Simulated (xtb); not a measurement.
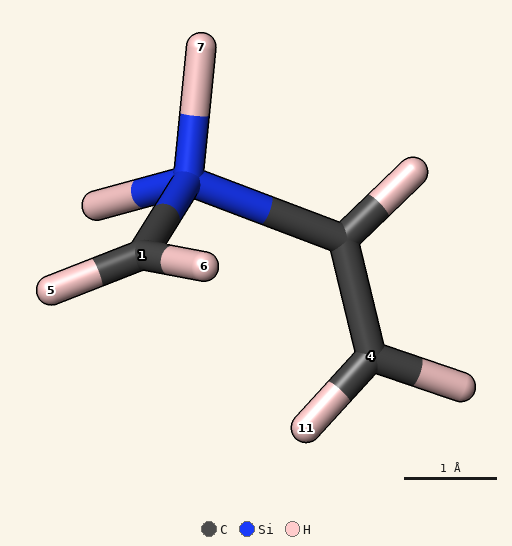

Fig. 1: The structure as given in the input (stick view, seen at a tilt; atoms are numbered from 1 in the order of the input). Bond lengths as drawn: C–C 1.32 Å, C–H 1.08 Å, C–Si 1.84 to 1.89 Å and H–Si 1.47 Å.

**C3H7Si: geometry relaxation (part 1 of 3)**

System: C3H7Si, multiplicity 2, SMILES [CH2][SiH2]C=C.
Method: GFN2-xTB, ALPB solvent water (xtb 6.7.1).

The geometry comes from this level: GFN2-xTB.

Input file (geom.xyz):
```
11

C     -1.057210     1.562660    -0.040560
Si     0.576410     0.817920    -0.461510
C      0.753870    -0.863960     0.390590
C     -0.127430    -1.845970     0.301630
H     -1.693510     2.028290    -0.772170
H     -1.452780     1.559690     0.960540
H      1.686310     1.652500     0.033900
H      0.693950     0.661420    -1.916590
H      1.647210    -1.029750     0.981180
H      0.009440    -2.798780     0.792890
H     -1.036270    -1.744010    -0.269910
```

File .CHRG:
```
0
```

File .UHF:
```
1
```

Hardware: 1 thread of Intel Xeon @ 2.50GHz (Skylake/Cascade Lake), 192 GiB of memory available, shared host.

Launched with:
```bash
xtb geom.xyz --ohess --alpb water --gfn 2 > run.log
```

Log:
```
* xtb version 6.7.1
   ID    Z sym.   atoms
    1    6 C      1, 3, 4
    2   14 Si     2
    3    1 H      5-11

           -------------------------------------------------
          |                Calculation Setup                |
           -------------------------------------------------

          program call               : xtb geom.xyz --ohess --alpb water --gfn 2
          coordinate file            : geom.xyz
          omp threads                :                     1

           -------------------------------------------------
          |                 G F N 2 - x T B                 |
           -------------------------------------------------

      * Hamiltonian:
        H0-scaling (s, p, d)           1.850000    2.230000    2.230000
        zeta-weighting                 0.500000
      * Dispersion:
        s8                             2.700000
        a1                             0.520000
        a2                             5.000000
        s9                             5.000000
      * Repulsion:
        kExp                           1.500000    1.000000
        rExp                           1.000000
      * Coulomb:
        alpha                          2.000000
        third order                    shell-resolved
        anisotropic                    true
        a3                             3.000000
        a5                             4.000000
        cn-shift                       1.200000
        cn-exp                         4.000000
        max-rad                        5.000000

      * Solvation model:               ALPB
        Solvent                        water
        Parameter file                 internal GFN2-xTB/ALPB
        Dielectric constant                8.0200E+01
        Reference state                gsolv [1 M gas/solution]
        Free energy shift                  1.0808E-03 Eh       6.7819E-01 kcal/mol
        Temperature                        2.9815E+02 K
        Density                            1.0000E+00 kg/L
        Solvent mass                       1.8000E+01 g/mol
        Interaction kernel             P16
        Born radius scaling (c1)           1.4744E+00
        Born radii integrator          GBOBC
        Born offset                        0.0000E+00 a0       0.0000E+00 AA
        H-bond correction              true
        Ion screening                  false
        Surface tension                    1.0000E-05 Eh       1.5569E+01 dyn/cm
        Grid points                               230 per atom

          ...................................................
          :                      SETUP                      :
          :.................................................:
          :  # basis functions                  29          :
          :  # atomic orbitals                  28          :
          :  # shells                           16          :
          :  # electrons                        23          :
          :  max. iterations                   250          :
          :  Hamiltonian                  GFN2-xTB          :
          :  restarted?                      false          :
          :  GBSA solvation                   true          :
          :  PC potential                    false          :
          :  electronic temp.          300.0000000     K    :
          :  accuracy                    1.0000000          :
          :  -> integral cutoff          0.2500000E+02      :
          :  -> integral neglect         0.1000000E-07      :
          :  -> SCF convergence          0.1000000E-05 Eh   :
          :  -> wf. convergence          0.1000000E-03 e    :
          :  Broyden damping             0.4000000          :
          :  net charge                          0          :
          :  unpaired electrons                  1          :
          ...................................................

 iter      E             dE          RMSdq      gap      omega  full diag
   1    -11.7292147 -0.117292E+02  0.526E+00    3.09       0.0  T
   2    -11.7661369 -0.369222E-01  0.280E+00    2.95       1.0  T
   3    -11.7651534  0.983446E-03  0.157E+00    3.13       1.0  T
   4    -11.7696296 -0.447619E-02  0.662E-01    2.98       1.0  T
   5    -11.7693828  0.246861E-03  0.445E-01    3.00       1.0  T
   6    -11.7699856 -0.602862E-03  0.194E-01    3.03       1.0  T
   7    -11.7700707 -0.850606E-04  0.101E-01    3.00       1.0  T
   8    -11.7700754 -0.471641E-05  0.266E-02    3.01       1.1  T
   9    -11.7700752  0.195512E-06  0.165E-02    3.00       1.8  T
  10    -11.7700759 -0.682543E-06  0.876E-03    3.01       3.4  T
  11    -11.7700760 -0.129956E-06  0.192E-03    3.01      15.7  T
  12    -11.7700760  0.565469E-08  0.167E-03    3.01      18.0  T
  13    -11.7700760 -0.629986E-08  0.107E-03    3.01      28.2  T
  14    -11.7700760 -0.409815E-08  0.161E-04    3.01     186.8  T
  15    -11.7700760 -0.960263E-10  0.316E-05    3.01     953.6  T

   *** convergence criteria satisfied after 15 iterations ***

         #    Occupation            Energy/Eh            Energy/eV
      -------------------------------------------------------------
         1        2.0000           -0.7155467             -19.4710
       ...           ...                  ...                  ...
         6        2.0000           -0.4685457             -12.7498
         7        2.0000           -0.4521767             -12.3044
         8        2.0000           -0.4247032             -11.5568
         9        2.0000           -0.4192335             -11.4079
        10        2.0000           -0.4038653             -10.9897
        11        2.0000           -0.3921084             -10.6698
        12        1.0000           -0.3376275              -9.1873 (HOMO)
        13                         -0.2271446              -6.1809 (LUMO)
        14                         -0.1523591              -4.1459
        15                         -0.1484097              -4.0384
        16                         -0.1214042              -3.3036
        17                         -0.0404443              -1.1005
       ...                                ...                  ...
        28                          0.7033199              19.1383
      -------------------------------------------------------------
                  HL-Gap            0.1104828 Eh            3.0064 eV
             Fermi-level           -0.3236270 Eh           -8.8063 eV

 SCC (total)                   0 d,  0 h,  0 min,  0.008 sec
 SCC setup                      ...        0 min,  0.000 sec (  3.755%)
 Dispersion                     ...        0 min,  0.000 sec (  0.699%)
 classical contributions        ...        0 min,  0.000 sec (  0.197%)
 integral evaluation            ...        0 min,  0.001 sec ( 11.810%)
 iterations                     ...        0 min,  0.004 sec ( 54.186%)
 molecular gradient             ...        0 min,  0.002 sec ( 27.571%)
 printout                       ...        0 min,  0.000 sec (  1.482%)

         :::::::::::::::::::::::::::::::::::::::::::::::::::::
         ::                     SUMMARY                     ::
         :::::::::::::::::::::::::::::::::::::::::::::::::::::
         :: total energy             -11.579537811099 Eh    ::
         :: total w/o Gsasa/hb       -11.579638990565 Eh    ::
         :: gradient norm              0.003918650613 Eh/a0 ::
         :: HOMO-LUMO gap              3.006390213296 eV    ::
         ::.................................................::
         :: SCC energy               -11.770067744291 Eh    ::
         :: -> isotropic ES            0.014126188142 Eh    ::
         :: -> anisotropic ES          0.003745111909 Eh    ::
         :: -> anisotropic XC          0.011723140697 Eh    ::
         :: -> dispersion             -0.006059835722 Eh    ::
         :: -> Gsolv                  -0.000399972891 Eh    ::
         ::    -> Gelec               -0.000501152357 Eh    ::
         ::    -> Gsasa                0.000348721901 Eh    ::
         ::    -> Ghb                 -0.001328302132 Eh    ::
         ::    -> Gshift               0.001080759698 Eh    ::
         :: repulsion energy           0.190529933192 Eh    ::
         :: add. restraining           0.000000000000 Eh    ::
         :: total charge              -0.000000000000 e     ::
         :::::::::::::::::::::::::::::::::::::::::::::::::::::

      -----------------------------------------------------------
     |                   =====================                   |
     |                        A N C O P T                        |
     |                   =====================                   |
     |               Approximate Normal Coordinate               |
     |                Rational Function Optimizer                |
      -----------------------------------------------------------
      -----------------------------------------------------------
     |                   =====================                   |
     |                        A N C O P T                        |
     |                   =====================                   |
     |               Approximate Normal Coordinate               |
     |                Rational Function Optimizer                |
      -----------------------------------------------------------

          ...................................................
          :                      SETUP                      :
          :.................................................:
          :   optimization level            normal          :
          :   max. optcycles                   200          :
          :   ANC micro-cycles                  20          :
          :   degrees of freedom                27          :
          :.................................................:
          :   RF solver                   davidson          :
          :   write xtbopt.log                true          :
          :   linear?                        false          :
          :   energy convergence         0.5000000E-05 Eh   :
          :   grad. convergence          0.1000000E-02 Eh/α :
          :   maxmium RF displ.          1.0000000          :
          :   Hlow (freq-cutoff)         0.1000000E-01      :
          :   Hmax (freq-cutoff)         5.0000000          :
          :   S6 in model hess.         20.0000000          :
          ...................................................

generating ANC from exact Hessian ...
Using Lindh-Hessian (1995)
 Shifting diagonal of input Hessian by    7.9010471438177299E-003
 Lowest  eigenvalues of input Hessian
    0.000000    0.000000    0.000000    0.000000    0.000000    0.000000
    0.010000    0.011134    0.012804    0.016146    0.019755    0.021626
    0.024756    0.028577    0.034650    0.041503    0.047996    0.070320
 Highest eigenvalues
    0.714607    1.008305    1.133985    1.141889    1.387468    1.860610

........................................................................
.............................. CYCLE    1 ..............................
........................................................................

 iter      E             dE          RMSdq      gap      omega  full diag
   1    -11.7700760 -0.117701E+02  0.927E-06    3.01       0.0  T
   2    -11.7700760 -0.186517E-12  0.283E-06    3.01   10666.0  T
   3    -11.7700760 -0.621725E-13  0.288E-06    3.01   10468.5  T
     SCC iter.                  ...        0 min,  0.001 sec
     gradient                   ...        0 min,  0.002 sec
 * total energy  :   -11.5795378 Eh     change       -0.3133493E-11 Eh
   gradient norm :     0.0039185 Eh/α   predicted     0.0000000E+00 (-100.00%)
   displ. norm   :     0.0272647 α      lambda       -0.5002016E-04
   maximum displ.:     0.0165123 α      in ANC's #8, #9, #2, ...

........................................................................
.............................. CYCLE    2 ..............................
........................................................................
```

Timing: the xtb run behind this (11 atoms in its input) took 0.48 s (wall time) on one thread of Intel Xeon Platinum 8259CL (Skylake/Cascade Lake). The machine was shared with other jobs, which can slow a run.
